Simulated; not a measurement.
WH3SOF5: geometry relaxation (part 1 of 2)

- system: WH3SOF5
- method: RKS PBE/def2-SVP

The input holds or restrains some coordinates. It belongs to a series of runs on one base structure; here: pulled along the bonds that form and break, towards end B.

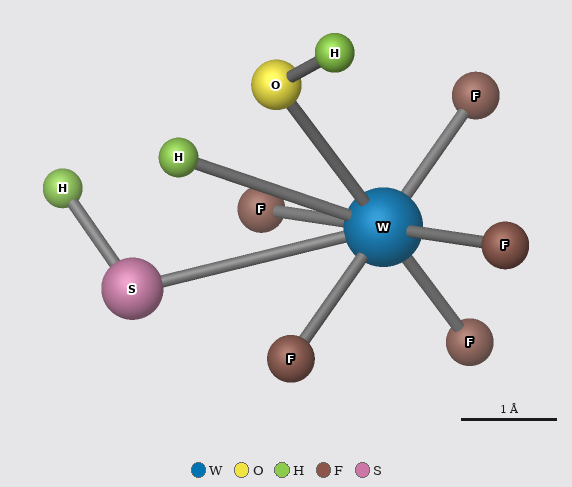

**Figure 1.** The starting structure (ball-and-stick view, seen at a tilt). Sticks mark near contacts.

**Key numbers**

```json
{"quantity": "outcome", "value": "converged under the restraints of the input"}
{"quantity": "total energy", "value": "−28314.7316 eV"}
{"quantity": "mean-field energy", "value": "−28314.7316 eV"}
{"quantity": "largest force (length of the vector) at the end, held atoms and coordinates included", "value": "0.657 eV/Å"}
{"quantity": "hardware", "value": "4 threads of Arm Neoverse V1, 24 GiB of memory available, shared host"}
{"quantity": "wall time", "value": "49 s (CPU time 3.1 min)"}
{"quantity": "peak memory", "value": "0.24 GiB"}
```

**Input file**
```yaml
crystal:
  periodic: [false, false, false]
  atoms:
    - { symbol: W, position_ang: [0.0, 0.0, 0.0] }
    - { symbol: O, position_ang: [0.0, 0.0, 2.29] }
    - { symbol: H, position_ang: [-0.9095, -0.2814, 2.6271] }
    - { symbol: F, position_ang: [1.85, 0.0, 0.0] }
    - { symbol: F, position_ang: [0.0, 1.85, 0.0] }
    - { symbol: F, position_ang: [-1.85, 0.0, 0.0] }
    - { symbol: F, position_ang: [0.0, -1.85, 0.0] }
    - { symbol: F, position_ang: [0.0, 0.0, -1.85] }
    - { symbol: S, position_ang: [1.7875, 1.8621, 0.8577] }
    - { symbol: H, position_ang: [2.8002, 1.2341, 1.5926] }
    - { symbol: H, position_ang: [0.9172, 0.9554, 2.0687] }
basis:
  gaussian: { orbitals: def2-SVP }
hamiltonian:
  xc: pbe
relax:
  f_tol: 0.15
  max_steps: 25
  restrain:
    - { distance: [0, 8], at: 2.42, k: 30.0 }
    - { distance: [10, 1], at: 1.01, k: 30.0 }
    - { distance: [0, 1], at: 3.14, k: 30.0 }
    - { distance: [10, 8], at: 2.6, k: 30.0 }
```

Command:
```bash
dft run input.yaml --threads 4 --pin off --max-ram 5120MiB --backend cpu --events-out ev --progress --plain --runs-dir out
```

**Log**
```
The last accepted step is kept in [file] (removed where the run ends without a failure and the disk answers)
Engine: dft, aarch64-unknown-linux-gnu
Functional definition: PBE
  parameter kappa = 0.804
  parameter beta = 0.06672455060314922
  exchange = pbe_x(kappa = kappa, mu = beta*pi^2/3)
  correlation = pbe_c(beta = beta)
1569 factors; their error is unknown
mean field evaluation 1: about -28290.9186 eV, gradient 9.8e1 eV
mean field evaluation 2: about -27938.4179 eV, gradient 3.5e2 eV
mean field evaluation 4: about -28289.6877 eV, gradient 8.3e1 eV
mean field evaluation 8: about -28309.5834 eV, gradient 3.8e-1 eV
mean field evaluation 16: about -28302.3589 eV, gradient 3.8e1 eV
mean field evaluation 32: about -28309.2284 eV, gradient 9.6e0 eV
mean field -28309.58500586 eV, -1040.3580600395 hartree, gradient 3.9e-5 eV, S^2 0.000000; 3 other end points of the search recorded, 0 dependent functions left out
the calculation of the forces begins
reference -28309.58507404 eV, -1040.3580625452 hartree; 43, 43 occupied and 106, 106 virtual orbitals, 1569 factors
relax step   1: F+E_penalty+E_count = -28309.58500586 eV  Δ(F+E_penalty+E_count) = +0.000e0 eV  max|allowed force component| = 6.746e0 eV/Å  E_restraint = 24.80605522 eV  max|allowed force component, restraints' pulls added| = 2.133e1 eV/Å  Δτ_max = 0.0000 Å  (146 SCF iters, accepted)
  distance W 0 - S 8 = 2.7200 Å
  distance H 10 - O 1 = 1.3428 Å
  distance W 0 - O 1 = 2.2900 Å
  distance H 10 - S 8 = 1.7453 Å
these checks for a lower state are left out or cut short: starts, cluster_reference, orbital_swaps, neighbouring_geometries, increment
1569 factors; their error is unknown
mean field -28309.26838659 eV, -1040.3464244960 hartree, gradient 1.3e-5 eV, S^2 0.000000; 0 other end points of the search recorded, 0 dependent functions left out
[... from here on the field's lines of each further geometry are left out, up to the last ...]
relax step   2: F+E_penalty+E_count = -28309.26838659 eV  Δ(F+E_penalty+E_count) = +3.166e-1 eV  max|allowed force component| = 5.860e0 eV/Å  E_restraint = 11.88472552 eV  max|allowed force component, restraints' pulls added| = 1.400e1 eV/Å  Δτ_max = 0.1948 Å  (51 SCF iters, accepted)
relax step   3: F+E_penalty+E_count = -28309.85904118 eV  Δ(F+E_penalty+E_count) = -5.907e-1 eV  max|allowed force component| = 5.241e0 eV/Å  E_restraint = 4.65605939 eV  max|allowed force component, restraints' pulls added| = 1.009e1 eV/Å  Δτ_max = 0.1947 Å  (56 SCF iters, accepted)
relax step   4: F+E_penalty+E_count = -28311.66606035 eV  Δ(F+E_penalty+E_count) = -1.807e0 eV  max|allowed force component| = 3.709e0 eV/Å  E_restraint = 1.03095171 eV  max|allowed force component, restraints' pulls added| = 5.623e0 eV/Å  Δτ_max = 0.1952 Å  (52 SCF iters, accepted)
relax step   5: F+E_penalty+E_count = -28312.98284045 eV  Δ(F+E_penalty+E_count) = -1.317e0 eV  max|allowed force component| = 1.679e0 eV/Å  E_restraint = 0.06275103 eV  max|allowed force component, restraints' pulls added| = 2.102e0 eV/Å  Δτ_max = 0.1949 Å  (44 SCF iters, accepted)
relax step   6: F+E_penalty+E_count = -28313.77442595 eV  Δ(F+E_penalty+E_count) = -7.916e-1 eV  max|allowed force component| = 1.571e0 eV/Å  E_restraint = 0.01485823 eV  max|allowed force component, restraints' pulls added| = 1.965e0 eV/Å  Δτ_max = 0.1947 Å  (39 SCF iters, accepted)
relax step   7: F+E_penalty+E_count = -28314.03970946 eV  Δ(F+E_penalty+E_count) = -2.653e-1 eV  max|allowed force component| = 2.538e0 eV/Å  E_restraint = 0.03632951 eV  max|allowed force component, restraints' pulls added| = 3.350e0 eV/Å  Δτ_max = 0.1947 Å  (39 SCF iters, accepted)
relax step   8: F+E_penalty+E_count = -28314.24251237 eV  Δ(F+E_penalty+E_count) = -2.028e-1 eV  max|allowed force component| = 1.645e0 eV/Å  E_restraint = 0.01339539 eV  max|allowed force component, restraints' pulls added| = 1.780e0 eV/Å  Δτ_max = 0.2000 Å  (39 SCF iters, accepted)
relax step   9: F+E_penalty+E_count = -28314.39897764 eV  Δ(F+E_penalty+E_count) = -1.565e-1 eV  max|allowed force component| = 6.617e-1 eV/Å  E_restraint = 0.00971290 eV  max|allowed force component, restraints' pulls added| = 6.947e-1 eV/Å  Δτ_max = 0.1952 Å  (39 SCF iters, accepted)
relax step  10: F+E_penalty+E_count = -28314.50497249 eV  Δ(F+E_penalty+E_count) = -1.060e-1 eV  max|allowed force component| = 5.635e-1 eV/Å  E_restraint = 0.01020538 eV  max|allowed force component, restraints' pulls added| = 6.252e-1 eV/Å  Δτ_max = 0.1952 Å  (38 SCF iters, accepted)
relax step  11: F+E_penalty+E_count = -28314.59959400 eV  Δ(F+E_penalty+E_count) = -9.462e-2 eV  max|allowed force component| = 5.423e-1 eV/Å  E_restraint = 0.00712787 eV  max|allowed force component, restraints' pulls added| = 4.427e-1 eV/Å  Δτ_max = 0.1961 Å  (37 SCF iters, accepted)
relax step  12: F+E_penalty+E_count = -28314.63720784 eV  Δ(F+E_penalty+E_count) = -3.761e-2 eV  max|allowed force component| = 1.017e0 eV/Å  E_restraint = 0.00632812 eV  max|allowed force component, restraints' pulls added| = 1.017e0 eV/Å  Δτ_max = 0.1970 Å  (38 SCF iters, accepted)
relax step  13: F+E_penalty+E_count = -28314.71281743 eV  Δ(F+E_penalty+E_count) = -7.561e-2 eV  max|allowed force component| = 6.791e-1 eV/Å  E_restraint = 0.00590323 eV  max|allowed force component, restraints' pulls added| = 2.097e-1 eV/Å  Δτ_max = 0.1999 Å  (37 SCF iters, accepted)
relax step  14: F+E_penalty+E_count = -28314.72555943 eV  Δ(F+E_penalty+E_count) = -1.274e-2 eV  max|allowed force component| = 6.129e-1 eV/Å  E_restraint = 0.00650745 eV  max|allowed force component, restraints' pulls added| = 2.500e-1 eV/Å  Δτ_max = 0.2000 Å  (38 SCF iters, accepted)
relax step  15: F+E_penalty+E_count = -28314.73041540 eV  Δ(F+E_penalty+E_count) = -4.856e-3 eV  max|allowed force component| = 6.261e-1 eV/Å  E_restraint = 0.00613096 eV  max|allowed force component, restraints' pulls added| = 2.132e-1 eV/Å  Δτ_max = 0.0619 Å  (34 SCF iters, accepted)
the calculation of the forces begins
reference -28314.73163817 eV, -1040.5471952883 hartree; 43, 43 occupied and 106, 106 virtual orbitals, 1569 factors
relax step  16: F+E_penalty+E_count = -28314.73156833 eV  Δ(F+E_penalty+E_count) = -1.153e-3 eV  max|allowed force component| = 6.213e-1 eV/Å  E_restraint = 0.00618921 eV  max|allowed force component, restraints' pulls added| = 5.087e-2 eV/Å  Δτ_max = 0.0294 Å  (33 SCF iters, accepted)
  distance W 0 - S 8 = 2.4156 Å
  distance H 10 - O 1 = 0.9924 Å
  distance W 0 - O 1 = 3.1319 Å
  distance H 10 - S 8 = 2.6040 Å
1569 factors; their error is unknown
mean field evaluation 160: about -28298.2730 eV, gradient 9.6e1 eV
```

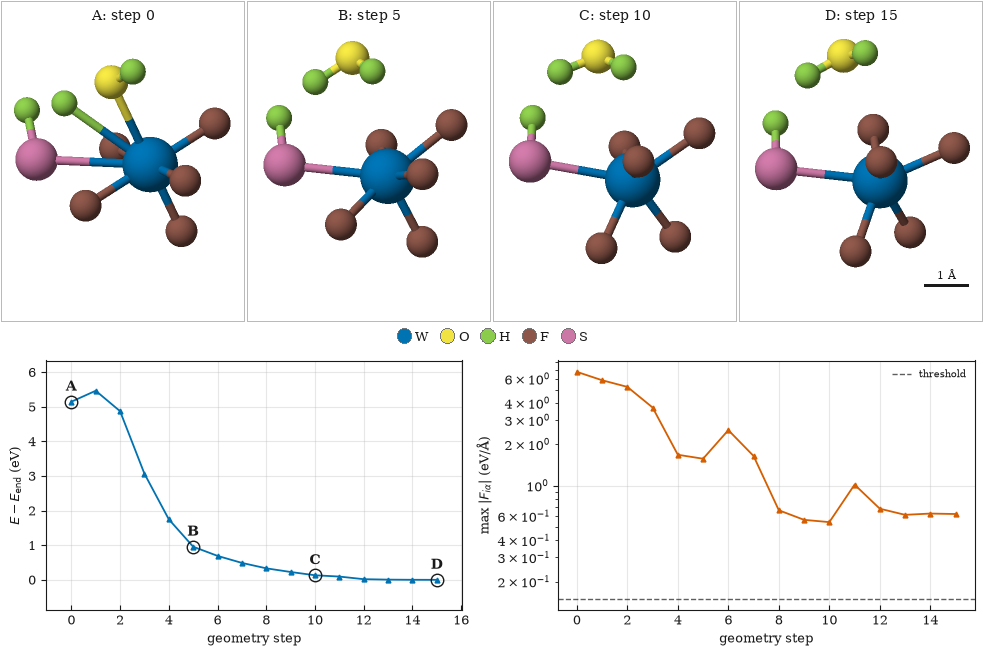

**Figure 2.** Frames of the restrained relaxation (ball-and-stick view, seen at a tilt) above the curves, on which the letters mark them (the first geometry is step 0 here and step 1 in the log).

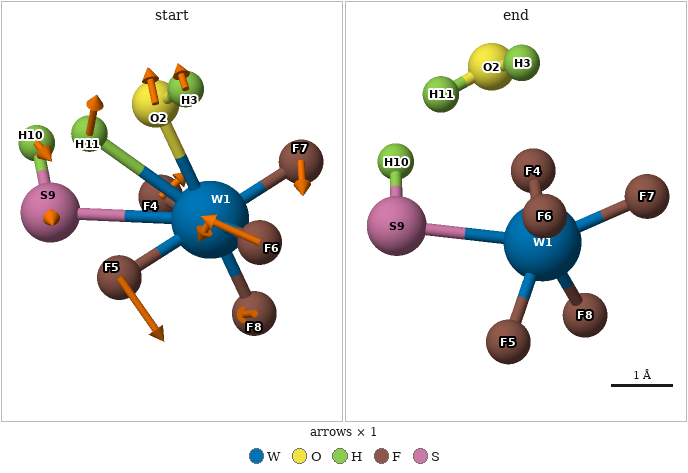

**Figure 3.** Before (left) and after (right) the restrained relaxation, at one scale (ball-and-stick view, seen at a tilt). The orange arrows give the displacements, at true length. F5 moves most after the best rigid fit: 1.29 Å. By element the largest moves are F 1.29 Å, H 0.91 Å, O 0.67 Å, W 0.48 Å, S 0.42 Å. Distances before and after: W1–O2 2.290 → 3.132 Å, W1–H11 2.456 → 3.170 Å, O2–H11 1.343 → 0.992 Å, W1–S9 2.720 → 2.416 Å. New bonds form: O2–H11 (1.34 → 0.99 Å). Bonds break: W1–O2 (2.29 → 3.13 Å). Among the angles that change: F4–W1–F5 90.0° → 145.2°, F5–W1–F7 180.0° → 127.0°, F6–W1–F8 90.0° → 142.3°. Over 15 geometry steps the energy falls by 5.147 eV. The largest force component goes from 6.7 to 0.62 eV/Å. (Atoms are counted from 1 in the order of the input.)

```
mean field -28314.73156833 eV, -1040.5471927218 hartree, gradient 1.8e-5 eV, S^2 0.000000; 1 other end points of the search recorded, 0 dependent functions left out
the calculation of the forces begins
reference -28314.73163817 eV, -1040.5471952883 hartree; 43, 43 occupied and 106, 106 virtual orbitals, 1569 factors
Total energy: -28314.73163817 eV, -1040.5471952883 hartree
Atom 0 at     0.207098     0.302278    -0.326329 Å, force     0.033078     0.056857     0.291300 eV/Å
Atom 1 at     0.422733    -0.327637     2.733963 Å, force     0.051880     0.621336    -0.208057 eV/Å
Atom 2 at    -0.516358    -0.512112     2.926841 Å, force    -0.045143    -0.027272    -0.002608 eV/Å
Atom 3 at     1.779457    -0.623562     0.110277 Å, force    -0.010396     0.005206     0.008835 eV/Å
Atom 4 at    -0.502782     1.834407    -1.147180 Å, force     0.001530    -0.024508     0.021072 eV/Å
Atom 5 at    -1.310996     0.573493     0.757475 Å, force     0.041065    -0.011719    -0.042283 eV/Å
Atom 6 at    -0.512984    -1.435283    -0.358789 Å, force    -0.010095     0.006876     0.004192 eV/Å
Atom 7 at     0.726481     0.028826    -2.099242 Å, force    -0.002569     0.005860     0.025257 eV/Å
Atom 8 at     1.434216     2.034759     0.825963 Å, force    -0.007428    -0.049408    -0.145900 eV/Å
Atom 9 at     2.405539     1.234306     1.349762 Å, force    -0.000539     0.014590     0.010900 eV/Å
Atom 10 at     0.462996     0.660726     2.813359 Å, force    -0.051383    -0.597819     0.037293 eV/Å
Dipole moment:    -0.010810     0.205831     0.490005 e Å
```

**Trajectory as extended XYZ (Å, eV, eV/Å), 16 frames, from step=1 to step=16**
```
11
Properties=species:S:1:pos:R:3:forces:R:3 step=1 energy=-28309.58501
W     0.0000    0.0000    0.0000   -0.8949  -1.6157   2.9144
O     0.0000    0.0000    2.2900   -0.6340  -0.5065  -2.5262
H    -0.9095   -0.2814    2.6271    1.2503   0.7303   0.0450
F     1.8500    0.0000    0.0000    2.0166  -4.7767  -3.0054
F     0.0000    1.8500    0.0000   -4.2067   2.4623  -2.9130
F    -1.8500    0.0000    0.0000   -0.8041   0.1382   0.3377
F     0.0000   -1.8500    0.0000    0.0811  -0.9942   0.1595
F     0.0000    0.0000   -1.8500    0.0865   0.1778  -0.6280
S     1.7875    1.8621    0.8577    3.2625   2.9840   6.7464
H     2.8002    1.2341    1.5926    0.3834   0.4704  -0.4425
H     0.9172    0.9554    2.0687   -0.5406   0.9301  -0.6879
11
Properties=species:S:1:pos:R:3:forces:R:3 step=2 energy=-28309.26839
W     0.0392    0.0361   -0.0934   -1.1895  -1.7579   4.8606
O     0.0240    0.0127    2.4507    1.3438  -0.1968  -2.7698
H    -0.9108   -0.2761    2.6359    0.7606   1.2669   0.2309
F     1.8791   -0.0448   -0.0370    2.0869  -4.7762  -2.8410
F    -0.0348    1.8824   -0.0348   -4.5023   2.4704  -3.0341
F    -1.8446    0.0035    0.0012    0.2939   0.1325   0.3638
F     0.0026   -1.8472   -0.0010    0.0723   0.0511   0.1731
F     0.0017    0.0028   -1.8845    0.1966   0.2738  -2.4046
S     1.8342    1.8995    0.7742    2.9511   2.2279   5.8601
H     2.8009    1.2443    1.5820    0.0554   0.5825  -0.7245
H     0.8037    0.8570    2.1927   -2.0688  -0.2742   0.2856
```
